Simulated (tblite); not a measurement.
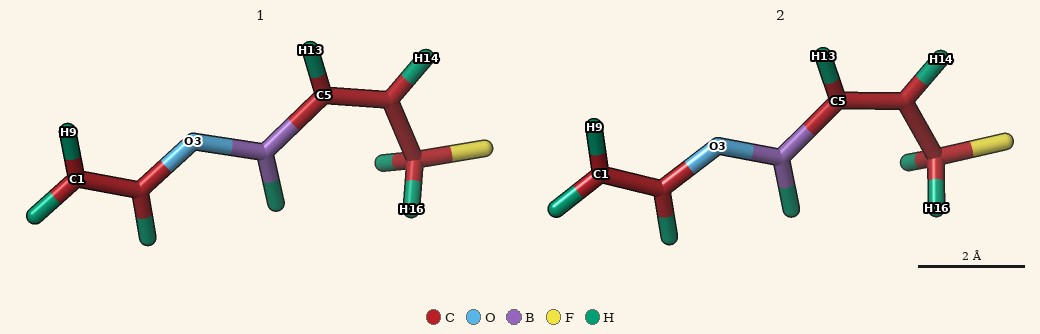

Two geometries of C₅H₈BFO, drawn at one scale. One is the start of a relaxation, the other its converged end. A stick model, seen at a tilt.

Computed with GFN2-xTB geometry optimisation, gas phase in tblite. 

**Which one is relaxed?**

Structure 2 is the relaxed one. The energy falls by 42.8 kJ/mol in 54 geometry steps. The largest move after the best rigid fit is that of an H atom, 0.18 Å. Largest moves by element: H 0.18 Å, F 0.15 Å, C 0.15 Å, O 0.14 Å, B 0.13 Å. Among the contacts that change: B–O 1.492 → 1.341 Å, C–O 1.386 → 1.353 Å, B–C 1.576 → 1.557 Å, C–C 1.347 → 1.333 Å. Among the angles between lasting bonds that change: C–C–H 118.7° → 113.2°, O–C–H 121.0° → 115.9°, C–C–H 117.6° → 121.5°.

Run time: the GFN2-xTB geometry optimisation behind this (16 atoms in its input) needed 0.9 s of wall time on one thread of Intel Xeon at 2.5 GHz, with a peak memory of 0.18 GiB. The host was shared with other jobs, which can slow a run.
